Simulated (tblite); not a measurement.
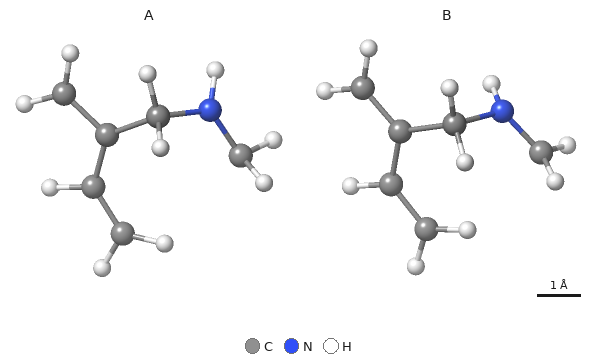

Two geometries of C6H10N (multiplicity 2), drawn at one scale. One is the start of a relaxation, the other its converged end. The picture is a ball-and-stick view, seen at a tilt.

Level of theory: GFN2-xTB geometry optimisation, gas phase (tblite). 

Question: Which geometry has the lower energy?

Answer: Structure B is the relaxed one. The largest move after the best rigid fit is that of an H atom, 0.70 Å. By element the largest moves are H 0.70 Å, C 0.20 Å, N 0.18 Å. Some distances before and after: C–N 1.398 → 1.455 Å, C–H 1.126 → 1.073 Å, H–N 1.060 → 1.012 Å, C–C 1.387 → 1.342 Å. Bond angles that change, for instance: H–C–H 106.7° → 119.9°, C–C–C 132.4° → 119.2°, N–C–C 118.8° → 110.2°. Among other motions, groups turn about C–N by about 35°. The energy falls by 0.935 eV in 53 geometry steps.

Timing: the GFN2-xTB geometry optimisation behind this (17 atoms in its input) took 0.45 s on one thread of Arm Neoverse N1, with a peak memory of 0.18 GiB. The host was shared with other jobs, which can slow a run.
